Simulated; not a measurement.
## Molecular dynamics of WH3Cl2F (part 1 of 2)

- system: WH3Cl2F
- method: RHF/def2-SVP

It belongs to a series of runs on one base structure; here: dynamics from the start. Figures and captions count atoms from 1; the log counts them from 0 in places.

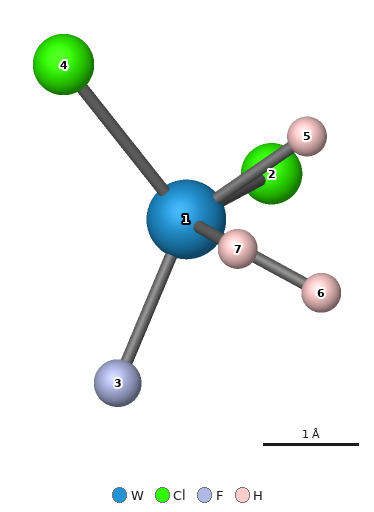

Fig. 1: The structure as given in the input (ball-and-stick view, seen at an oblique angle; atoms are numbered from 1 in the order of the input). Sticks mark near contacts. Bond lengths as drawn: Cl–W 2.31 Å, F–W 1.87 Å and H–W 1.64 to 1.65 Å.

## The input
```yaml
crystal:
  periodic: [false, false, false]
  atoms:
    - { symbol: W, position_ang: [0.27352, 0.281849, 0.281849] }
    - { symbol: Cl, position_ang: [-0.270296, -0.35352, 2.431586] }
    - { symbol: F, position_ang: [1.984404, -0.256822, -0.256822] }
    - { symbol: Cl, position_ang: [-0.270296, 2.431586, -0.35352] }
    - { symbol: H, position_ang: [-1.306213, -0.047935, -0.047935] }
    - { symbol: H, position_ang: [-0.140561, -1.25189, -0.133268] }
    - { symbol: H, position_ang: [-0.140561, -0.133268, -1.25189] }
basis:
  gaussian: { orbitals: def2-SVP }
hamiltonian:
  xc: hf
md:
  timestep: 0.25
  n_steps: 100
  ensemble: nve
  temperature: 300.0
  initial_velocities: maxwell_boltzmann
  seed: 432235
```

Run on 1 thread of Arm Neoverse V2, 24 GiB of memory available, shared host.

Launched with:
```bash
dft run input.yaml --threads 1 --pin off --max-ram 2048MiB --backend cpu --events-out ev --progress --plain --runs-dir out
```

## The program's output
```
Engine: dft, aarch64-unknown-linux-gnu
Functional definition: HF
  exchange = exact_x
  correlation = 0
996 factors; integrals over basis functions are off by at most 2.8e-4 eV
mean field evaluation 1: about -29552.5991 eV, gradient 4.5e1 eV
mean field evaluation 2: about -29552.8043 eV, gradient 4.5e1 eV
mean field evaluation 4: about -29557.4895 eV, gradient 2.9e0 eV
mean field evaluation 8: about -29557.5457 eV, gradient 3.6e-1 eV
mean field evaluation 16: about -29557.5466 eV, gradient 1.4e-5 eV
mean field -29557.54657017 eV, -1086.2198016292 hartree, gradient 1.4e-5 eV, S^2 0.000000; 0 other end points of the search recorded, 0 dependent functions left out
the calculation of the forces begins
reference -29557.54657017 eV, -1086.2198016292 hartree; 30, 30 occupied and 67, 67 virtual orbitals, 996 factors
md step     0: t =     0.00 fs  T =   300.0 K  F+E_penalty+E_count = -29557.54657017 eV  E_kin = 0.193890 eV  conserved = -29557.35268017 eV  (44 SCF iters)
these checks for a lower state are left out or cut short: starts, cluster_reference, orbital_swaps, neighbouring_geometries, increment
996 factors; integrals over basis functions are off by at most 2.8e-4 eV
mean field -29557.54625007 eV, -1086.2197898657 hartree, gradient 1.2e-5 eV, S^2 0.000000; 0 other end points of the search recorded, 0 dependent functions left out
the calculation of the forces begins
reference -29557.54625007 eV, -1086.2197898657 hartree; 30, 30 occupied and 67, 67 virtual orbitals, 996 factors
md step     1: t =     0.25 fs  T =   299.5 K  F+E_penalty+E_count = -29557.54625007 eV  E_kin = 0.193570 eV  conserved = -29557.35268024 eV  (48 SCF iters)
[... from here on the SCF iterations and repeated set-up lines of each step are left out, up to the last step ...]
md step     2: t =     0.50 fs  T =   298.0 K  F+E_penalty+E_count = -29557.54529231 eV  E_kin = 0.192613 eV  conserved = -29557.35267917 eV  (48 SCF iters)
md step     3: t =     0.75 fs  T =   295.6 K  F+E_penalty+E_count = -29557.54371594 eV  E_kin = 0.191039 eV  conserved = -29557.35267711 eV  (48 SCF iters)
md step     4: t =     1.00 fs  T =   292.3 K  F+E_penalty+E_count = -29557.54155582 eV  E_kin = 0.188882 eV  conserved = -29557.35267416 eV  (48 SCF iters)
md step     5: t =     1.25 fs  T =   288.1 K  F+E_penalty+E_count = -29557.53886083 eV  E_kin = 0.186190 eV  conserved = -29557.35267048 eV  (48 SCF iters)
md step     6: t =     1.50 fs  T =   283.2 K  F+E_penalty+E_count = -29557.53569167 eV  E_kin = 0.183025 eV  conserved = -29557.35266621 eV  (48 SCF iters)
md step     7: t =     1.75 fs  T =   277.7 K  F+E_penalty+E_count = -29557.53211822 eV  E_kin = 0.179457 eV  conserved = -29557.35266154 eV  (48 SCF iters)
md step     8: t =     2.00 fs  T =   271.6 K  F+E_penalty+E_count = -29557.52821680 eV  E_kin = 0.175560 eV  conserved = -29557.35265664 eV  (48 SCF iters)
md step     9: t =     2.25 fs  T =   265.2 K  F+E_penalty+E_count = -29557.52406732 eV  E_kin = 0.171416 eV  conserved = -29557.35265169 eV  (48 SCF iters)
md step    10: t =     2.50 fs  T =   258.6 K  F+E_penalty+E_count = -29557.51975049 eV  E_kin = 0.167104 eV  conserved = -29557.35264685 eV  (47 SCF iters)
md step    11: t =     2.75 fs  T =   251.7 K  F+E_penalty+E_count = -29557.51534513 eV  E_kin = 0.162703 eV  conserved = -29557.35264228 eV  (47 SCF iters)
md step    12: t =     3.00 fs  T =   244.9 K  F+E_penalty+E_count = -29557.51092572 eV  E_kin = 0.158288 eV  conserved = -29557.35263810 eV  (47 SCF iters)
md step    13: t =     3.25 fs  T =   238.2 K  F+E_penalty+E_count = -29557.50656020 eV  E_kin = 0.153926 eV  conserved = -29557.35263445 eV  (37 SCF iters)
md step    14: t =     3.50 fs  T =   231.6 K  F+E_penalty+E_count = -29557.50230816 eV  E_kin = 0.149677 eV  conserved = -29557.35263146 eV  (37 SCF iters)
md step    15: t =     3.75 fs  T =   225.3 K  F+E_penalty+E_count = -29557.49821911 eV  E_kin = 0.145590 eV  conserved = -29557.35262910 eV  (36 SCF iters)
md step    16: t =     4.00 fs  T =   219.3 K  F+E_penalty+E_count = -29557.49433166 eV  E_kin = 0.141704 eV  conserved = -29557.35262746 eV  (36 SCF iters)
md step    17: t =     4.25 fs  T =   213.6 K  F+E_penalty+E_count = -29557.49067252 eV  E_kin = 0.138046 eV  conserved = -29557.35262658 eV  (36 SCF iters)
md step    18: t =     4.50 fs  T =   208.3 K  F+E_penalty+E_count = -29557.48725625 eV  E_kin = 0.134630 eV  conserved = -29557.35262644 eV  (35 SCF iters)
md step    19: t =     4.75 fs  T =   203.4 K  F+E_penalty+E_count = -29557.48408528 eV  E_kin = 0.131458 eV  conserved = -29557.35262703 eV  (36 SCF iters)
md step    20: t =     5.00 fs  T =   198.9 K  F+E_penalty+E_count = -29557.48115033 eV  E_kin = 0.128522 eV  conserved = -29557.35262828 eV  (46 SCF iters)
md step    21: t =     5.25 fs  T =   194.6 K  F+E_penalty+E_count = -29557.47843120 eV  E_kin = 0.125801 eV  conserved = -29557.35263010 eV  (48 SCF iters)
md step    22: t =     5.50 fs  T =   190.7 K  F+E_penalty+E_count = -29557.47589810 eV  E_kin = 0.123266 eV  conserved = -29557.35263248 eV  (48 SCF iters)
md step    23: t =     5.75 fs  T =   187.0 K  F+E_penalty+E_count = -29557.47351291 eV  E_kin = 0.120878 eV  conserved = -29557.35263525 eV  (48 SCF iters)
md step    24: t =     6.00 fs  T =   183.5 K  F+E_penalty+E_count = -29557.47123114 eV  E_kin = 0.118593 eV  conserved = -29557.35263830 eV  (48 SCF iters)
md step    25: t =     6.25 fs  T =   180.0 K  F+E_penalty+E_count = -29557.46900405 eV  E_kin = 0.116363 eV  conserved = -29557.35264149 eV  (48 SCF iters)
md step    26: t =     6.50 fs  T =   176.6 K  F+E_penalty+E_count = -29557.46678089 eV  E_kin = 0.114136 eV  conserved = -29557.35264465 eV  (48 SCF iters)
md step    27: t =     6.75 fs  T =   173.1 K  F+E_penalty+E_count = -29557.46451148 eV  E_kin = 0.111864 eV  conserved = -29557.35264762 eV  (48 SCF iters)
md step    28: t =     7.00 fs  T =   169.4 K  F+E_penalty+E_count = -29557.46214875 eV  E_kin = 0.109498 eV  conserved = -29557.35265026 eV  (48 SCF iters)
md step    29: t =     7.25 fs  T =   165.6 K  F+E_penalty+E_count = -29557.45965141 eV  E_kin = 0.106999 eV  conserved = -29557.35265238 eV  (48 SCF iters)
md step    30: t =     7.50 fs  T =   161.4 K  F+E_penalty+E_count = -29557.45698646 eV  E_kin = 0.104333 eV  conserved = -29557.35265385 eV  (48 SCF iters)
md step    31: t =     7.75 fs  T =   157.0 K  F+E_penalty+E_count = -29557.45413162 eV  E_kin = 0.101477 eV  conserved = -29557.35265453 eV  (48 SCF iters)
md step    32: t =     8.00 fs  T =   152.3 K  F+E_penalty+E_count = -29557.45107729 eV  E_kin = 0.098423 eV  conserved = -29557.35265427 eV  (49 SCF iters)
md step    33: t =     8.25 fs  T =   147.3 K  F+E_penalty+E_count = -29557.44782839 eV  E_kin = 0.095175 eV  conserved = -29557.35265310 eV  (49 SCF iters)
md step    34: t =     8.50 fs  T =   142.0 K  F+E_penalty+E_count = -29557.44440511 eV  E_kin = 0.091754 eV  conserved = -29557.35265097 eV  (49 SCF iters)
md step    35: t =     8.75 fs  T =   136.5 K  F+E_penalty+E_count = -29557.44084342 eV  E_kin = 0.088196 eV  conserved = -29557.35264784 eV  (49 SCF iters)
md step    36: t =     9.00 fs  T =   130.8 K  F+E_penalty+E_count = -29557.43719466 eV  E_kin = 0.084551 eV  conserved = -29557.35264383 eV  (49 SCF iters)
md step    37: t =     9.25 fs  T =   125.2 K  F+E_penalty+E_count = -29557.43352417 eV  E_kin = 0.080885 eV  conserved = -29557.35263907 eV  (49 SCF iters)
md step    38: t =     9.50 fs  T =   119.6 K  F+E_penalty+E_count = -29557.42990912 eV  E_kin = 0.077275 eV  conserved = -29557.35263375 eV  (50 SCF iters)
md step    39: t =     9.75 fs  T =   114.2 K  F+E_penalty+E_count = -29557.42643545 eV  E_kin = 0.073807 eV  conserved = -29557.35262810 eV  (46 SCF iters)
md step    40: t =    10.00 fs  T =   109.2 K  F+E_penalty+E_count = -29557.42319408 eV  E_kin = 0.070572 eV  conserved = -29557.35262239 eV  (48 SCF iters)
md step    41: t =    10.25 fs  T =   104.7 K  F+E_penalty+E_count = -29557.42027652 eV  E_kin = 0.067660 eV  conserved = -29557.35261694 eV  (48 SCF iters)
md step    42: t =    10.50 fs  T =   100.8 K  F+E_penalty+E_count = -29557.41777012 eV  E_kin = 0.065158 eV  conserved = -29557.35261203 eV  (48 SCF iters)
md step    43: t =    10.75 fs  T =    97.7 K  F+E_penalty+E_count = -29557.41575330 eV  E_kin = 0.063145 eV  conserved = -29557.35260797 eV  (48 SCF iters)
md step    44: t =    11.00 fs  T =    95.4 K  F+E_penalty+E_count = -29557.41429093 eV  E_kin = 0.061686 eV  conserved = -29557.35260500 eV  (48 SCF iters)
md step    45: t =    11.25 fs  T =    94.1 K  F+E_penalty+E_count = -29557.41343036 eV  E_kin = 0.060827 eV  conserved = -29557.35260332 eV  (35 SCF iters)
md step    46: t =    11.50 fs  T =    93.8 K  F+E_penalty+E_count = -29557.41319829 eV  E_kin = 0.060595 eV  conserved = -29557.35260307 eV  (37 SCF iters)
md step    47: t =    11.75 fs  T =    94.4 K  F+E_penalty+E_count = -29557.41359872 eV  E_kin = 0.060994 eV  conserved = -29557.35260429 eV  (36 SCF iters)
md step    48: t =    12.00 fs  T =    95.9 K  F+E_penalty+E_count = -29557.41461224 eV  E_kin = 0.062005 eV  conserved = -29557.35260693 eV  (37 SCF iters)
md step    49: t =    12.25 fs  T =    98.4 K  F+E_penalty+E_count = -29557.41619665 eV  E_kin = 0.063586 eV  conserved = -29557.35261088 eV  (34 SCF iters)
md step    50: t =    12.50 fs  T =   101.6 K  F+E_penalty+E_count = -29557.41828888 eV  E_kin = 0.065673 eV  conserved = -29557.35261595 eV  (35 SCF iters)
md step    51: t =    12.75 fs  T =   105.5 K  F+E_penalty+E_count = -29557.42080814 eV  E_kin = 0.068186 eV  conserved = -29557.35262186 eV  (47 SCF iters)
md step    52: t =    13.00 fs  T =   109.9 K  F+E_penalty+E_count = -29557.42366004 eV  E_kin = 0.071032 eV  conserved = -29557.35262831 eV  (47 SCF iters)
md step    53: t =    13.25 fs  T =   114.7 K  F+E_penalty+E_count = -29557.42674135 eV  E_kin = 0.074106 eV  conserved = -29557.35263499 eV  (48 SCF iters)
md step    54: t =    13.50 fs  T =   119.6 K  F+E_penalty+E_count = -29557.42994521 eV  E_kin = 0.077304 eV  conserved = -29557.35264156 eV  (46 SCF iters)
md step    55: t =    13.75 fs  T =   124.6 K  F+E_penalty+E_count = -29557.43316621 eV  E_kin = 0.080519 eV  conserved = -29557.35264771 eV  (46 SCF iters)
md step    56: t =    14.00 fs  T =   129.4 K  F+E_penalty+E_count = -29557.43630534 eV  E_kin = 0.083652 eV  conserved = -29557.35265318 eV  (46 SCF iters)
md step    57: t =    14.25 fs  T =   134.0 K  F+E_penalty+E_count = -29557.43927423 eV  E_kin = 0.086616 eV  conserved = -29557.35265775 eV  (47 SCF iters)
md step    58: t =    14.50 fs  T =   138.2 K  F+E_penalty+E_count = -29557.44199870 eV  E_kin = 0.089337 eV  conserved = -29557.35266125 eV  (46 SCF iters)
md step    59: t =    14.75 fs  T =   142.0 K  F+E_penalty+E_count = -29557.44442134 eV  E_kin = 0.091758 eV  conserved = -29557.35266360 eV  (47 SCF iters)
md step    60: t =    15.00 fs  T =   145.2 K  F+E_penalty+E_count = -29557.44650314 eV  E_kin = 0.093838 eV  conserved = -29557.35266476 eV  (47 SCF iters)
md step    61: t =    15.25 fs  T =   147.9 K  F+E_penalty+E_count = -29557.44822408 eV  E_kin = 0.095559 eV  conserved = -29557.35266474 eV  (48 SCF iters)
md step    62: t =    15.50 fs  T =   150.0 K  F+E_penalty+E_count = -29557.44958286 eV  E_kin = 0.096919 eV  conserved = -29557.35266363 eV  (47 SCF iters)
md step    63: t =    15.75 fs  T =   151.5 K  F+E_penalty+E_count = -29557.45059571 eV  E_kin = 0.097934 eV  conserved = -29557.35266154 eV  (47 SCF iters)
md step    64: t =    16.00 fs  T =   152.6 K  F+E_penalty+E_count = -29557.45129462 eV  E_kin = 0.098636 eV  conserved = -29557.35265867 eV  (47 SCF iters)
md step    65: t =    16.25 fs  T =   153.3 K  F+E_penalty+E_count = -29557.45172475 eV  E_kin = 0.099070 eV  conserved = -29557.35265512 eV  (47 SCF iters)
md step    66: t =    16.50 fs  T =   153.6 K  F+E_penalty+E_count = -29557.45194189 eV  E_kin = 0.099291 eV  conserved = -29557.35265111 eV  (48 SCF iters)
md step    67: t =    16.75 fs  T =   153.7 K  F+E_penalty+E_count = -29557.45200928 eV  E_kin = 0.099362 eV  conserved = -29557.35264684 eV  (48 SCF iters)
md step    68: t =    17.00 fs  T =   153.7 K  F+E_penalty+E_count = -29557.45199444 eV  E_kin = 0.099352 eV  conserved = -29557.35264252 eV  (47 SCF iters)
md step    69: t =    17.25 fs  T =   153.7 K  F+E_penalty+E_count = -29557.45196611 eV  E_kin = 0.099328 eV  conserved = -29557.35263829 eV  (47 SCF iters)
md step    70: t =    17.50 fs  T =   153.7 K  F+E_penalty+E_count = -29557.45199129 eV  E_kin = 0.099357 eV  conserved = -29557.35263438 eV  (47 SCF iters)
md step    71: t =    17.75 fs  T =   154.0 K  F+E_penalty+E_count = -29557.45213233 eV  E_kin = 0.099501 eV  conserved = -29557.35263091 eV  (47 SCF iters)
md step    72: t =    18.00 fs  T =   154.4 K  F+E_penalty+E_count = -29557.45244461 eV  E_kin = 0.099817 eV  conserved = -29557.35262802 eV  (47 SCF iters)
md step    73: t =    18.25 fs  T =   155.3 K  F+E_penalty+E_count = -29557.45297433 eV  E_kin = 0.100349 eV  conserved = -29557.35262581 eV  (34 SCF iters)
md step    74: t =    18.50 fs  T =   156.5 K  F+E_penalty+E_count = -29557.45375684 eV  E_kin = 0.101132 eV  conserved = -29557.35262436 eV  (35 SCF iters)
md step    75: t =    18.75 fs  T =   158.1 K  F+E_penalty+E_count = -29557.45481531 eV  E_kin = 0.102192 eV  conserved = -29557.35262372 eV  (37 SCF iters)
md step    76: t =    19.00 fs  T =   160.2 K  F+E_penalty+E_count = -29557.45615990 eV  E_kin = 0.103536 eV  conserved = -29557.35262392 eV  (36 SCF iters)
md step    77: t =    19.25 fs  T =   162.7 K  F+E_penalty+E_count = -29557.45778737 eV  E_kin = 0.105162 eV  conserved = -29557.35262497 eV  (37 SCF iters)
md step    78: t =    19.50 fs  T =   165.6 K  F+E_penalty+E_count = -29557.45968111 eV  E_kin = 0.107054 eV  conserved = -29557.35262682 eV  (36 SCF iters)
md step    79: t =    19.75 fs  T =   168.9 K  F+E_penalty+E_count = -29557.46181165 eV  E_kin = 0.109182 eV  conserved = -29557.35262939 eV  (47 SCF iters)
md step    80: t =    20.00 fs  T =   172.5 K  F+E_penalty+E_count = -29557.46413769 eV  E_kin = 0.111505 eV  conserved = -29557.35263262 eV  (47 SCF iters)
md step    81: t =    20.25 fs  T =   176.3 K  F+E_penalty+E_count = -29557.46660740 eV  E_kin = 0.113971 eV  conserved = -29557.35263640 eV  (47 SCF iters)
md step    82: t =    20.50 fs  T =   180.3 K  F+E_penalty+E_count = -29557.46916024 eV  E_kin = 0.116520 eV  conserved = -29557.35264060 eV  (46 SCF iters)
md step    83: t =    20.75 fs  T =   184.3 K  F+E_penalty+E_count = -29557.47172904 eV  E_kin = 0.119084 eV  conserved = -29557.35264506 eV  (48 SCF iters)
md step    84: t =    21.00 fs  T =   188.1 K  F+E_penalty+E_count = -29557.47424249 eV  E_kin = 0.121593 eV  conserved = -29557.35264962 eV  (48 SCF iters)
md step    85: t =    21.25 fs  T =   191.8 K  F+E_penalty+E_count = -29557.47662781 eV  E_kin = 0.123974 eV  conserved = -29557.35265410 eV  (47 SCF iters)
md step    86: t =    21.50 fs  T =   195.2 K  F+E_penalty+E_count = -29557.47881369 eV  E_kin = 0.126155 eV  conserved = -29557.35265832 eV  (47 SCF iters)
md step    87: t =    21.75 fs  T =   198.2 K  F+E_penalty+E_count = -29557.48073322 eV  E_kin = 0.128071 eV  conserved = -29557.35266206 eV  (47 SCF iters)
md step    88: t =    22.00 fs  T =   200.6 K  F+E_penalty+E_count = -29557.48232696 eV  E_kin = 0.129662 eV  conserved = -29557.35266519 eV  (47 SCF iters)
md step    89: t =    22.25 fs  T =   202.5 K  F+E_penalty+E_count = -29557.48354571 eV  E_kin = 0.130878 eV  conserved = -29557.35266752 eV  (48 SCF iters)
md step    90: t =    22.50 fs  T =   203.8 K  F+E_penalty+E_count = -29557.48435314 eV  E_kin = 0.131684 eV  conserved = -29557.35266891 eV  (47 SCF iters)
md step    91: t =    22.75 fs  T =   204.3 K  F+E_penalty+E_count = -29557.48472803 eV  E_kin = 0.132059 eV  conserved = -29557.35266926 eV  (47 SCF iters)
md step    92: t =    23.00 fs  T =   204.2 K  F+E_penalty+E_count = -29557.48466585 eV  E_kin = 0.131997 eV  conserved = -29557.35266849 eV  (48 SCF iters)
md step    93: t =    23.25 fs  T =   203.5 K  F+E_penalty+E_count = -29557.48417974 eV  E_kin = 0.131513 eV  conserved = -29557.35266661 eV  (48 SCF iters)
md step    94: t =    23.50 fs  T =   202.1 K  F+E_penalty+E_count = -29557.48330059 eV  E_kin = 0.130637 eV  conserved = -29557.35266366 eV  (48 SCF iters)
md step    95: t =    23.75 fs  T =   200.2 K  F+E_penalty+E_count = -29557.48207630 eV  E_kin = 0.129417 eV  conserved = -29557.35265971 eV  (48 SCF iters)
md step    96: t =    24.00 fs  T =   197.9 K  F+E_penalty+E_count = -29557.48057003 eV  E_kin = 0.127915 eV  conserved = -29557.35265499 eV  (47 SCF iters)
md step    97: t =    24.25 fs  T =   195.3 K  F+E_penalty+E_count = -29557.47885740 eV  E_kin = 0.126208 eV  conserved = -29557.35264969 eV  (47 SCF iters)
md step    98: t =    24.50 fs  T =   192.4 K  F+E_penalty+E_count = -29557.47702301 eV  E_kin = 0.124379 eV  conserved = -29557.35264408 eV  (48 SCF iters)
md step    99: t =    24.75 fs  T =   189.6 K  F+E_penalty+E_count = -29557.47515609 eV  E_kin = 0.122518 eV  conserved = -29557.35263848 eV  (47 SCF iters)
these checks for a lower state are left out or cut short: starts, cluster_reference, orbital_swaps, neighbouring_geometries, increment
996 factors; integrals over basis functions are off by at most 3.8e-4 eV
mean field -29557.47334572 eV, -1086.2171106801 hartree, gradient 1.3e-5 eV, S^2 0.000000; 0 other end points of the search recorded, 0 dependent functions left out
the calculation of the forces begins
reference -29557.47334572 eV, -1086.2171106801 hartree; 30, 30 occupied and 67, 67 virtual orbitals, 996 factors
996 factors; integrals over basis functions are off by at most 3.8e-4 eV
mean field evaluation 928: about -29557.4733 eV, gradient 1.3e-5 eV
mean field -29557.47334572 eV, -1086.2171106801 hartree, gradient 1.3e-5 eV, S^2 0.000000; 1 other end points of the search recorded, 0 dependent functions left out
the calculation of the forces begins
reference -29557.47334572 eV, -1086.2171106801 hartree; 30, 30 occupied and 67, 67 virtual orbitals, 996 factors
md step   100: t =    25.00 fs  T =   186.8 K  F+E_penalty+E_count = -29557.47334572 eV  E_kin = 0.120713 eV  conserved = -29557.35263318 eV  (46 SCF iters)
```

Time and hardware: the run behind this (7 atoms in its input) took 3.1 min of wall time on one thread of Arm Neoverse V2. The machine was shared with other jobs. The program was a development build.
